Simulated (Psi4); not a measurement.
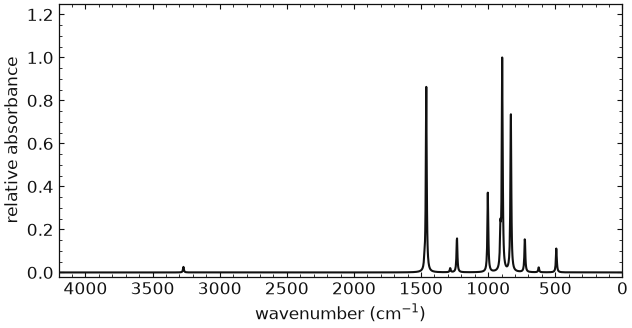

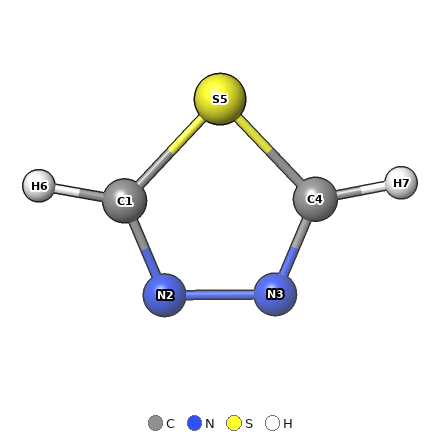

Infrared spectrum of C₂H₂N₂S (1,3,4-thiadiazole), SMILES c1nncs1. Unscaled harmonic wavenumbers and double-harmonic intensities, B3LYP/6-31G(d) in Psi4 1.11, at a geometry relaxed at this level, isolated molecule. Modes within 2 cm⁻¹ of each other count as one line, with their intensities summed. Lorentzian lines of 8 cm⁻¹ full width. Close modes add up in the curve.

Q: Which is the highest mode?

A: 3270.0 cm⁻¹ (1.4 km/mol).

Q: Which lines are the most intense?

A: 895.2 cm⁻¹ (53.5 km/mol), 1461.1 cm⁻¹ (45.8 km/mol) and 831.1 cm⁻¹ (39.1 km/mol).

Q: List the modes.

A:
```csv
cm⁻¹,km/mol
492.2,6.0
623.6 (×2),1.3
726.9,8.4
803.5,0.0
831.1,39.1
895.2,53.5
908.7,9.0
1002.4,19.8
1232.6,8.6
1282.8,1.0
1461.1,45.8
1474.6,1.8
3266.6,0.0
3270.0,1.4
```

Note: double-zeta basis.

Cost: the Psi4 run behind this (7 atoms in its input) needed 3 min on one thread of Intel Xeon 6975P-C (Granite Rapids). The command was `psi4 calc.in calc.out -n 1`. The host was shared with other jobs, which can slow a run.
